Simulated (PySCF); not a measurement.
**C5H9NOSi: density, localisation and related maps**

```yaml
atoms:
  - { symbol: C, position_ang: [2.4818, -0.7498, -0.1749] }
  - { symbol: O, position_ang: [1.1017, -0.6230, 0.0417] }
  - { symbol: C, position_ang: [0.5537, 0.5722, -0.4629] }
  - { symbol: C, position_ang: [-0.9281, 0.5380, -0.1788] }
  - { symbol: C, position_ang: [-1.6966, 1.4060, -0.9734] }
  - { symbol: N, position_ang: [-2.3420, 2.0895, -1.6342] }
  - { symbol: C, position_ang: [-1.3301, 0.4049, 1.3043] }
  - { symbol: Si, position_ang: [-1.6608, -1.1653, 0.3339] }
  - { symbol: H, position_ang: [2.7790, -1.7079, 0.2471] }
  - { symbol: H, position_ang: [2.7175, -0.7319, -1.2461] }
  - { symbol: H, position_ang: [3.0378, 0.0555, 0.3208] }
  - { symbol: H, position_ang: [1.0312, 1.4433, 0.0195] }
  - { symbol: H, position_ang: [0.7351, 0.6492, -1.5474] }
  - { symbol: H, position_ang: [-2.1502, 1.0411, 1.6128] }
  - { symbol: H, position_ang: [-0.4959, 0.4586, 1.9901] }
  - { symbol: H, position_ang: [-0.8041, -2.3215, 0.4366] }
  - { symbol: H, position_ang: [-3.0370, -1.3467, -0.0990] }
```

Geometry: GFN2-xTB.

All numbers below come from PBE0/pcSseg-1, SCF density, gas phase, non-relativistic (PySCF 2.14.0).

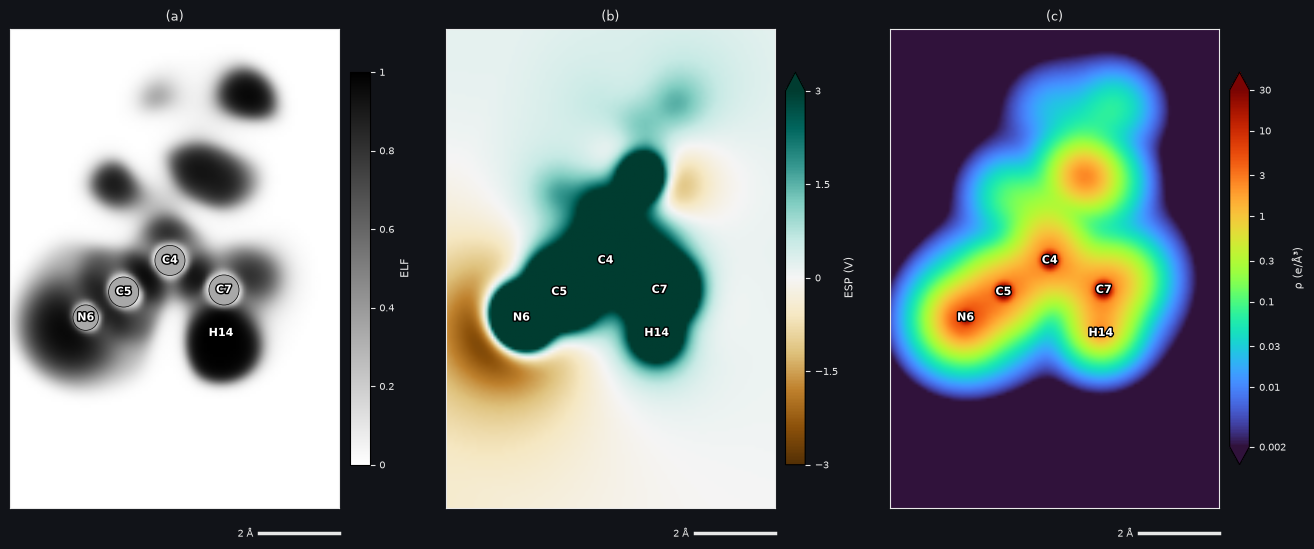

Figure 1. (a) ELF; (b) molecular electrostatic potential; (c) total electron density on the plane of atoms C4, C7 and H14. Grey discs cover the atomic cores in the ELF map.

### Describe what can be read from this map.

The section cuts through C, N and H sites. C–N (1.15 Å): ρ is about 3.5 e/Å³ halfway; the ELF peaks at about 0.85 between the atoms (a short, multiple covalent bond). C–C (1.41 Å): the density is about 2 e/Å³ at the midpoint; the ELF peaks at about 0.95 between the atoms; a covalent bond. C–H (1.08 Å): ρ at the midpoint is about 2 e/Å³; the ELF climbs to about 1 towards the hydrogen, as it does in any bond to H: a covalent bond by its length. The ELF also peaks beside N6 and O2, away from the bonds: lone-pair regions. In this plane, outside the dense part of the molecule, the potential is most negative (−2.5 V) near N6.

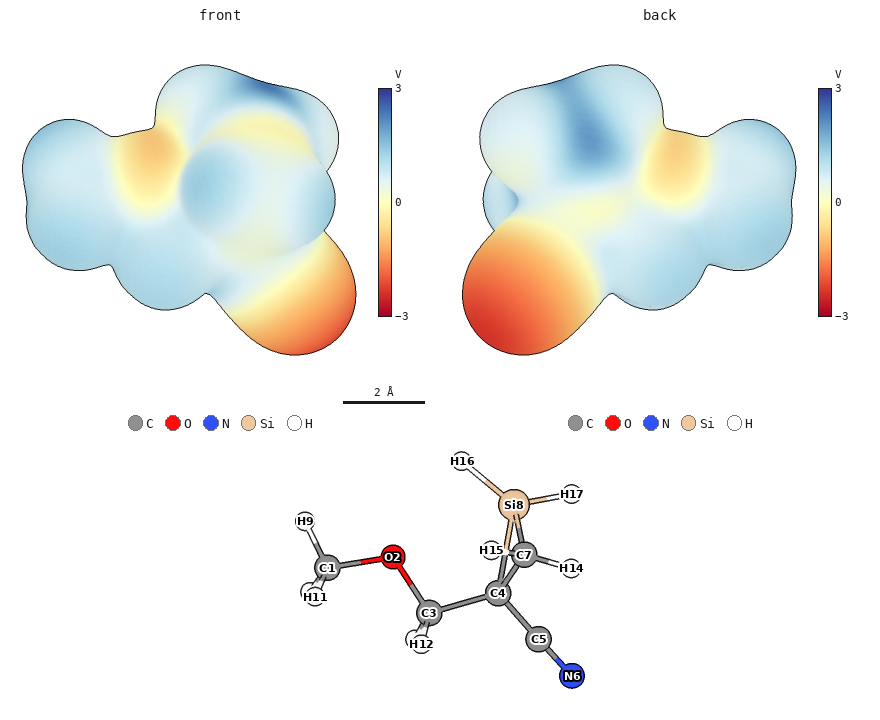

Figure 2. The molecular electrostatic potential painted on the density surface at 0.004 e/bohr³, seen from the front and from behind; the colour scale runs from red (negative) to blue (positive). The bare structure is drawn below in the same view.

### Describe the electrostatic potential map.

The most negative region (about −2.3 V) lies over N6, the most positive (about +2.1 V) over Si8. N6 is a likely acceptor of a hydrogen bond.

### What dipole moment does the calculation give?

Its dipole moment is 4.84 D.

The PBE0/pcSseg-1 NMR shielding run behind this (17 atoms in its input) took 59 s of wall time on one thread of Arm Neoverse N1, with a peak memory of 0.84 GiB. The host was shared, so the time is rough.
